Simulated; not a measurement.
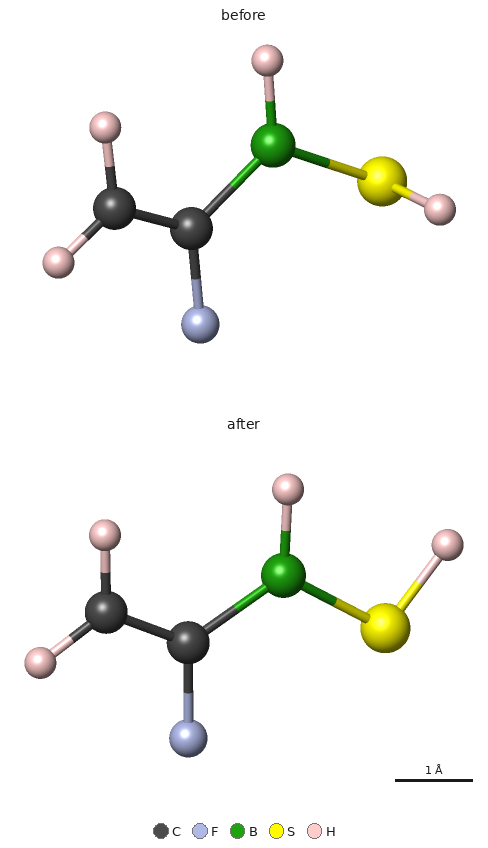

The structure of C2H4BFS (coarse preliminary run) before (top) and after (bottom) a relaxation, at one scale.

Style: ball-and-stick. Shown at a tilt.

The start comes from a force field.

Computed with RKS PBE-D4/def2-SVP. Settings: force threshold 0.03 eV/Å; at most 200 steps.

**Summarise the run.**

The energy falls by 97.0 kJ/mol in 13 accepted moves (14 points after the start). The largest force component goes from 1.8 to 0.0098 eV/Å. The line search rejected the trial step at point 10 of the run, counted from 0. The largest move after the best rigid fit is that of an H atom, 1.17 Å. Largest moves by element: H 1.17 Å, S 0.63 Å, B 0.34 Å, F 0.18 Å, C 0.15 Å. Some distances before and after: B–S 1.942 → 1.790 Å, C–H 1.052 → 1.102 Å, B–H 1.175 → 1.212 Å, C–H 1.126 → 1.099 Å. Bond angles that change, for instance: B–S–H 88.5° → 97.0°, C–C–B 120.5° → 124.3°, F–C–B 120.2° → 117.1°. Among other motions, groups turn about B–S by about 90°. Cost: 28 s on 2 threads of Arm Neoverse V1, on a shared host.
